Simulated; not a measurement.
**Sb: geometry relaxation (part 1 of 2)**

Sb (2 atoms in the cell), computed with DFT, PBE, PAW with the program's default frozen-core files, scalar-relativistic, no spin polarisation.

The structure was built on a prototype by a generator; it need not be a known phase. It belongs to a series of runs on one base structure; here: cell relaxed at zero pressure.

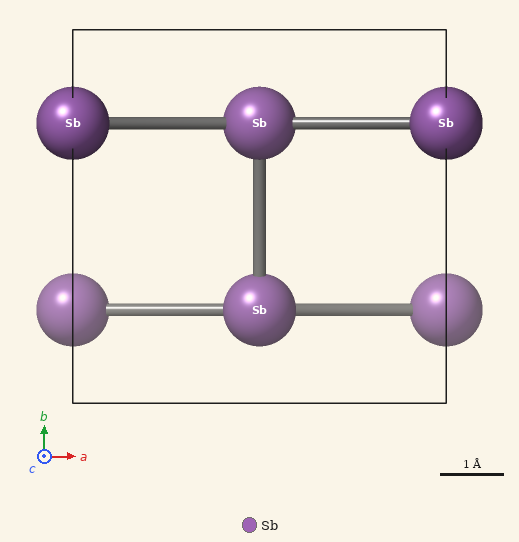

*The structure as given in the input (ball-and-stick view of the cell 2 times as large as that of the calculation, set on its symmetry axes, along the c axis).*

Input:
```yaml
crystal:
  lattice:
    - [-2.9707596986, 2.9707596986, 1.6339178342]
    - [2.9707596986, -2.9707596986, 1.6339178342]
    - [2.9707596986, 2.9707596986, -1.6339178342]
  atoms:
    - { symbol: Sb, position: [-0.375, -0.125, -0.25] }
    - { symbol: Sb, position: [0.375, 0.125, 0.25] }
kpoints:
  mp_grid: { grid: [15, 15, 15] }
scf:
  occupations: { method: fermi_dirac, width: 0.08 }
hamiltonian:
  xc: pbe
  pseudopotentials: { kind: paw }
output:
  forces: true
  stress: true
  write_density: true
  write_potential: true
  elf: true
  volumetric_format: npy
relax:
  f_tol: 0.005
  max_steps: 40
  cell: {}
```

Command:
```bash
dft run input.yaml --threads 1 --pin off --max-ram 2048MiB --backend cpu --events-out ev --progress --plain --runs-dir out
```

What the program printed:
```
Engine: dft, aarch64-unknown-linux-gnu
Pseudopotentials: kind: paw
Pseudopotential: Sb, paw, valence charge 15, recommended cutoff 420 eV (normal), Sb.paw
Functional definition: PBE
  parameter kappa = 0.804
  parameter beta = 0.06672455060314922
  exchange = pbe_x(kappa = kappa, mu = beta*pi^2/3)
  correlation = pbe_c(beta = beta)
Crystal: 2 atoms, lattice volume = 57.680 Å³
Basis set: ecut = 420 eV, 1129 PW (Γ), exchange–correlation on 64×64×64 points (8 copies of the dense FFT grid, shifted against one another)
Bands: 19, of which v1, the nominal top of the filled ones, is band 15 counted from 1 (14 counted from 0)
Symmetry: 16 space group operations
Space group: I41/amd (ITA 141), of the structure as read, at distance tolerance 3.9e-5 Å
k-points: 288 of 3375
Non-local potential: Sb, projectors of the file, l = 0: 2, l = 1: 2, l = 2: 2, l = 3: 2
PAW form: soft (Blöchl's): semilocal exchange-correlation on the pseudo side does not see the compensation charge
PAW one-centre angular grid: Sb, 590 points (default); XC on 64 Gauss nodes
Initial density: superposition of atomic densities (neutral atoms: chi_scale 0, normalization atom), corrected by the library's trained network
Initial wavefunctions: pseudopotential atomic-orbital guess
Functional: x = pbe(κ = 0.804, μ = 0.2195149727645171), c = pbe(β = 0.06672455060314922)
SCF iter   1: F=—  HF=-12968.728984 eV  |F-HF|=—  |Δ(HF+E_count)|=         —  Δρ=1.22e-3  dr2=7.90e-4  ethr=1.77e-3  ⟨swp⟩=6.0  Hψ=27565  notcnv=0
preconditioner: auto → Kerker (q_TF=auto, 2.447 Å⁻¹)  [metal: Δε(μ)=0.025 eV  Ē_g=8.614 eV  σ=0.080 eV  W_gap=0.08  n_scr=16 (ndim 8)  ℏωp=15.5 eV  f_vac=0.000  D(μ)=1.01/eV (n_scr^D=4)]
SCF iter   2: F=—  HF=-12968.727796 eV  |F-HF|=—  |Δ(HF+E_count)|=   1.19e-3  Δρ=8.94e-4  dr2=3.58e-4  ethr=2.63e-6  ⟨swp⟩=2.1  Hψ=12049  notcnv=0
SCF iter   3: F=—  HF=-12968.727789 eV  |F-HF|=—  |Δ(HF+E_count)|=   7.20e-6  Δρ=4.53e-4  dr2=1.14e-4  ethr=1.19e-6  ⟨swp⟩=2.0  Hψ=9692  notcnv=0
SCF iter   4: F=—  HF=-12968.727792 eV  |F-HF|=—  |Δ(HF+E_count)|=   3.00e-6  Δρ=1.63e-4  dr2=8.53e-6  ethr=3.81e-7  ⟨swp⟩=3.0  Hψ=10132  notcnv=0
SCF iter   5: F=—  HF=-12968.727792 eV  |F-HF|=—  |Δ(HF+E_count)|=   1.71e-7  Δρ=4.48e-5  dr2=7.47e-7  ethr=2.84e-8  ⟨swp⟩=2.0  Hψ=9612  notcnv=0
SCF iter   6: F=-12968.727792 eV  HF=-12968.727792 eV  |F-HF|=3.07e-9  |Δ(HF+E_count)|=   3.33e-7  Δρ=3.67e-6  dr2=7.73e-9  ethr=3.33e-10  ⟨swp⟩=7.0  Hψ=36237  notcnv=0
SCF 1 converged in 6 iterations: F = -12968.727792 eV  dr2 = 7.73e-9
  greatest PAW one-centre occupation: 0.996 electrons in one spin orbital (limit 2), on the Sb atom at site 1 (counted from 0), in its partial waves of l = 2
relax step   1: F+E_penalty+E_count = -12968.72779157 eV  Δ(F+E_penalty+E_count) = +0.000e0 eV  max|allowed force component| = 1.388e-17 eV/Å  Δτ_max = 0.0000 Å  P = +1.511 GPa  Ω = 57.680 Å³  (6 SCF iters, dr2 threshold 1.00e-7 eV, accepted)
Crystal: 2 atoms, lattice volume = 60.062 Å³
Basis set: ecut = 420 eV, 1157 PW (Γ), exchange–correlation on 64×64×64 points (8 copies of the dense FFT grid, shifted against one another)
Initial density: handed on by an earlier stage of this run
Initial wavefunctions: those handed on with the density
iter 1 solved again at ethr=1.84e-6 eV; its pass at ethr=3.10e-3 eV (dr2=5.53e-4 eV) is discarded
SCF iter   1: F=—  HF=-12968.745293 eV  |F-HF|=—  |Δ(HF+E_count)|=         —  Δρ=9.03e-4  dr2=5.26e-4  ethr=1.84e-6  ⟨swp⟩=3.0  Hψ=38811  notcnv=0
preconditioner: auto → Kerker (q_TF=auto, 2.430 Å⁻¹)  [metal: Δε(μ)=0.006 eV  Ē_g=8.417 eV  σ=0.080 eV  W_gap=0.02  n_scr=16 (ndim 8)  ℏωp=15.2 eV  f_vac=0.000  D(μ)=1.05/eV (n_scr^D=4)]
SCF iter   2: F=—  HF=-12968.745330 eV  |F-HF|=—  |Δ(HF+E_count)|=   3.65e-5  Δρ=6.18e-4  dr2=2.64e-4  ethr=1.75e-6  ⟨swp⟩=1.0  Hψ=5472  notcnv=0
SCF iter   3: F=—  HF=-12968.745351 eV  |F-HF|=—  |Δ(HF+E_count)|=   2.18e-5  Δρ=9.41e-5  dr2=8.91e-6  ethr=8.81e-7  ⟨swp⟩=1.2  Hψ=5638  notcnv=0
SCF iter   4: F=—  HF=-12968.745360 eV  |F-HF|=—  |Δ(HF+E_count)|=   8.10e-6  Δρ=2.42e-5  dr2=3.52e-7  ethr=2.97e-8  ⟨swp⟩=2.0  Hψ=6912  notcnv=0
SCF iter   5: F=-12968.745360 eV  HF=-12968.745360 eV  |F-HF|=1.20e-8  |Δ(HF+E_count)|=   1.36e-7  Δρ=7.38e-6  dr2=3.95e-8  ethr=6.67e-10  ⟨swp⟩=8.7  Hψ=31928  notcnv=0
SCF 2 converged in 5 iterations: F = -12968.745360 eV  dr2 = 3.95e-8
relax step   2: F+E_penalty+E_count = -12968.74535965 eV  Δ(F+E_penalty+E_count) = -1.757e-2 eV  max|allowed force component| = 6.939e-18 eV/Å  Δτ_max = 0.0000 Å  P = -0.896 GPa  Ω = 60.062 Å³  energy of the carried Pulay correction = -4.935e-4 eV  (5 SCF iters, dr2 threshold 2.00e-7 eV, accepted)
Crystal: 2 atoms, lattice volume = 59.389 Å³
iter 1 solved again at ethr=1.74e-7 eV; its pass at ethr=3.10e-3 eV (dr2=5.23e-5 eV) is discarded
SCF iter   1: F=—  HF=-12968.749680 eV  |F-HF|=—  |Δ(HF+E_count)|=         —  Δρ=2.52e-4  dr2=4.43e-5  ethr=1.74e-7  ⟨swp⟩=2.9  Hψ=36896  notcnv=0
preconditioner: auto → Kerker (q_TF=auto, 2.435 Å⁻¹)  [metal: Δε(μ)=0.017 eV  Ē_g=8.472 eV  σ=0.080 eV  W_gap=0.05  n_scr=16 (ndim 8)  ℏωp=15.2 eV  f_vac=0.000  D(μ)=1.03/eV (n_scr^D=4)]
SCF iter   2: F=—  HF=-12968.749686 eV  |F-HF|=—  |Δ(HF+E_count)|=   6.29e-6  Δρ=1.70e-4  dr2=2.17e-5  ethr=1.48e-7  ⟨swp⟩=1.0  Hψ=5472  notcnv=0
SCF iter   3: F=—  HF=-12968.749686 eV  |F-HF|=—  |Δ(HF+E_count)|=   9.12e-7  Δρ=2.49e-5  dr2=5.04e-7  ethr=7.24e-8  ⟨swp⟩=2.0  Hψ=6875  notcnv=0
SCF iter   4: F=-12968.749686 eV  HF=-12968.749686 eV  |F-HF|=1.02e-8  |Δ(HF+E_count)|=   2.18e-7  Δρ=6.60e-6  dr2=3.77e-8  ethr=6.67e-10  ⟨swp⟩=9.0  Hψ=33010  notcnv=0
SCF 3 converged in 4 iterations: F = -12968.749686 eV  dr2 = 3.77e-8
relax step   3: F+E_penalty+E_count = -12968.74968574 eV  Δ(F+E_penalty+E_count) = -4.326e-3 eV  max|allowed force component| = 1.041e-17 eV/Å  Δτ_max = 0.0000 Å  P = -0.326 GPa  Ω = 59.389 Å³  energy of the carried Pulay correction = -3.503e-4 eV  (4 SCF iters, dr2 threshold 2.00e-7 eV, accepted)
Crystal: 2 atoms, lattice volume = 59.007 Å³
Basis set: ecut = 420 eV, 1141 PW (Γ), exchange–correlation on 64×64×64 points (8 copies of the dense FFT grid, shifted against one another)
iter 1 solved again at ethr=9.86e-8 eV; its pass at ethr=3.10e-3 eV (dr2=2.96e-5 eV) is discarded
SCF iter   1: F=—  HF=-12968.750300 eV  |F-HF|=—  |Δ(HF+E_count)|=         —  Δρ=1.49e-4  dr2=1.61e-5  ethr=9.86e-8  ⟨swp⟩=3.0  Hψ=36292  notcnv=0
preconditioner: auto → Kerker (q_TF=auto, 2.437 Å⁻¹)  [metal: Δε(μ)=0.021 eV  Ē_g=8.504 eV  σ=0.080 eV  W_gap=0.07  n_scr=16 (ndim 8)  ℏωp=15.3 eV  f_vac=0.000  D(μ)=1.01/eV (n_scr^D=4)]
SCF iter   2: F=—  HF=-12968.750306 eV  |F-HF|=—  |Δ(HF+E_count)|=   6.11e-6  Δρ=1.00e-4  dr2=7.99e-6  ethr=5.36e-8  ⟨swp⟩=1.0  Hψ=5472  notcnv=0
SCF iter   3: F=—  HF=-12968.750305 eV  |F-HF|=—  |Δ(HF+E_count)|=   4.39e-7  Δρ=1.55e-5  dr2=2.01e-7  ethr=2.66e-8  ⟨swp⟩=2.0  Hψ=6873  notcnv=0
SCF iter   4: F=-12968.750306 eV  HF=-12968.750306 eV  |F-HF|=4.62e-9  |Δ(HF+E_count)|=   8.56e-8  Δρ=4.02e-6  dr2=1.31e-8  ethr=6.67e-10  ⟨swp⟩=8.5  Hψ=31761  notcnv=0
SCF 4 converged in 4 iterations: F = -12968.750306 eV  dr2 = 1.31e-8
relax step   4: F+E_penalty+E_count = -12968.75030556 eV  Δ(F+E_penalty+E_count) = -6.198e-4 eV  max|allowed force component| = 1.735e-17 eV/Å  Δτ_max = 0.0000 Å  P = +0.021 GPa  Ω = 59.007 Å³  energy of the carried Pulay correction = -2.684e-4 eV  (4 SCF iters, dr2 threshold 2.00e-7 eV, accepted)
Crystal: 2 atoms, lattice volume = 59.025 Å³
iter 1 solved again at ethr=2.79e-10 eV; its pass at ethr=3.10e-3 eV (dr2=8.37e-8 eV) is discarded
SCF iter   1: F=—  HF=-12968.750305 eV  |F-HF|=—  |Δ(HF+E_count)|=         —  Δρ=2.45e-5  dr2=3.89e-7  ethr=2.79e-10  ⟨swp⟩=3.6  Hψ=36491  notcnv=0
eigensolver tolerance schedule calibrated: the retry pair's looser diagonalisation under-reported the residual by θ = 0.79 (0.11/decade); ethr = c·dr2/N_el runs at the constant in force after the calibration composes with the one it found (an armed cap, an earlier calibration), c = 8.1e-2
preconditioner: auto → Kerker (q_TF=auto, 2.437 Å⁻¹)  [metal: Δε(μ)=0.024 eV  Ē_g=8.502 eV  σ=0.080 eV  W_gap=0.07  n_scr=16 (ndim 8)  ℏωp=15.3 eV  f_vac=0.000  D(μ)=1.01/eV (n_scr^D=4)]
SCF iter   2: F=—  HF=-12968.750311 eV  |F-HF|=—  |Δ(HF+E_count)|=   6.23e-6  Δρ=1.58e-5  dr2=1.68e-7  ethr=2.79e-10  ⟨swp⟩=2.1  Hψ=6728  notcnv=0
SCF iter   3: F=-12968.750311 eV  HF=-12968.750311 eV  |F-HF|=3.31e-10  |Δ(HF+E_count)|=   2.46e-8  Δρ=1.22e-6  dr2=5.91e-10  ethr=3.63e-11  ⟨swp⟩=6.4  Hψ=32630  notcnv=0
SCF 5 converged in 3 iterations: F = -12968.750311 eV  dr2 = 5.91e-10
relax step   5: F+E_penalty+E_count = -12968.75031145 eV  Δ(F+E_penalty+E_count) = -5.885e-6 eV  max|allowed force component| = 1.735e-18 eV/Å  Δτ_max = 0.0000 Å  P = +0.005 GPa  Ω = 59.025 Å³  energy of the carried Pulay correction = -2.725e-4 eV  (3 SCF iters, dr2 threshold 1.35e-8 eV, accepted)
Initial wavefunctions: pseudopotential atomic-orbital guess (no wavefunctions were taken with the density)
iter 1 solved again at ethr=2.61e-7 eV; its pass at ethr=3.10e-3 eV (dr2=7.83e-5 eV) is discarded
SCF iter   1: F=—  HF=-12968.750541 eV  |F-HF|=—  |Δ(HF+E_count)|=         —  Δρ=3.34e-5  dr2=7.90e-8  ethr=2.61e-7  ⟨swp⟩=2.9  Hψ=40841  notcnv=0
preconditioner: auto → Kerker (q_TF=auto, 2.437 Å⁻¹)  [metal: Δε(μ)=0.024 eV  Ē_g=8.502 eV  σ=0.080 eV  W_gap=0.08  n_scr=16 (ndim 8)  ℏωp=15.3 eV  f_vac=0.000  D(μ)=1.01/eV (n_scr^D=4)]
SCF iter   2: F=—  HF=-12968.750547 eV  |F-HF|=—  |Δ(HF+E_count)|=   6.48e-6  Δρ=1.73e-5  dr2=1.96e-8  ethr=2.63e-10  ⟨swp⟩=2.4  Hψ=9933  notcnv=0
SCF iter   3: F=—  HF=-12968.750547 eV  |F-HF|=—  |Δ(HF+E_count)|=   1.05e-7  Δρ=1.89e-6  dr2=3.38e-10  ethr=6.55e-11  ⟨swp⟩=2.7  Hψ=10111  notcnv=0
SCF iter   4: F=—  HF=-12968.750547 eV  |F-HF|=—  |Δ(HF+E_count)|=   1.00e-9  Δρ=2.85e-7  dr2=2.55e-11  ethr=1.13e-12  ⟨swp⟩=2.0  Hψ=9809  notcnv=0
SCF iter   5: F=-12968.750547 eV  HF=-12968.750547 eV  |F-HF|=5.46e-12  |Δ(HF+E_count)|=  7.28e-12  Δρ=4.35e-8  dr2=6.39e-13  ethr=1.00e-12  ⟨swp⟩=6.6  Hψ=24830  notcnv=0
SCF 6 converged in 5 iterations: F = -12968.750547 eV  dr2 = 6.39e-13
relax step   6: F+E_penalty+E_count = -12968.75054710 eV  Δ(F+E_penalty+E_count) = -2.357e-4 eV  max|allowed force component| = 3.469e-18 eV/Å  Δτ_max = 0.0000 Å  P = -0.001 GPa  Ω = 59.025 Å³  stress off target by 5.28e-3 GPa  SCF on the basis re-selected at this cell (its energy is not comparable with the rows above)  (5 SCF iters)
```

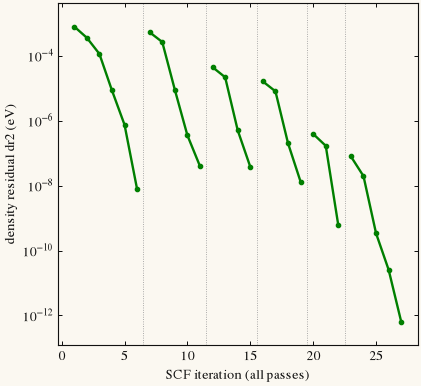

*Convergence of the self-consistent field: density residual dr2 against the SCF iteration. The dotted lines part the SCF passes of the relaxation: geometry steps, rejected trials and re-solves on a re-selected basis.*

The 6 passes take 3 to 6 iterations each, 27 in all.

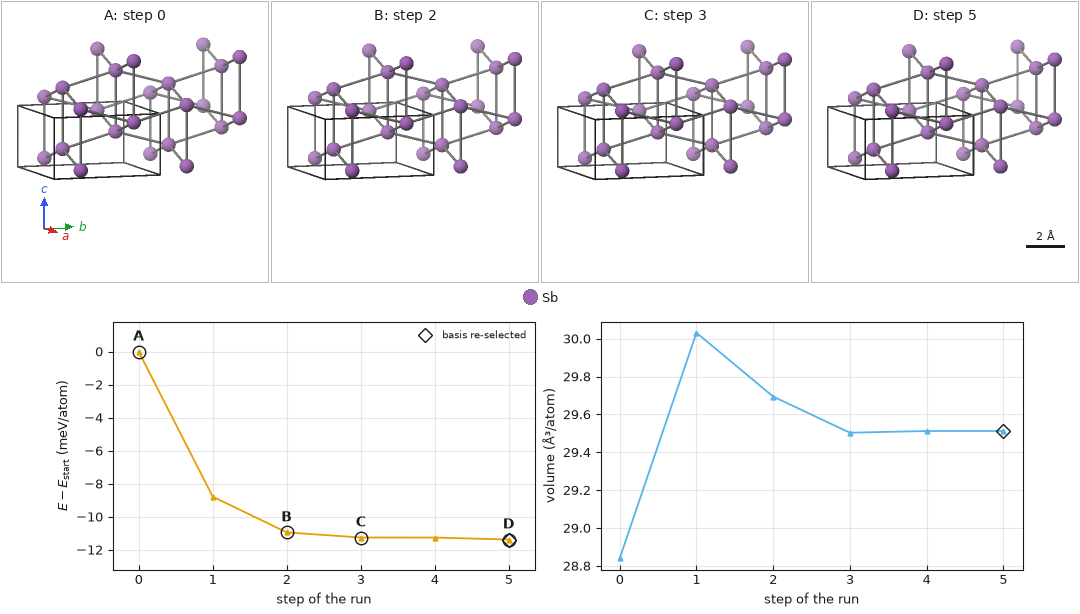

*Frames of the relaxation (ball-and-stick view of the cell 2 times as large as that of the calculation, set on its symmetry axes, repeated 1 × 2 × 2, seen slightly off an axis) above the curves, on which the letters mark them (the first geometry is step 0 here and step 1 in the log).*

Cost: the run behind this (2 atoms in its input) took 67 s (wall time) on one thread of Arm Neoverse V2, with a peak memory of 0.54 GiB. The host was shared, and the program was a development build.
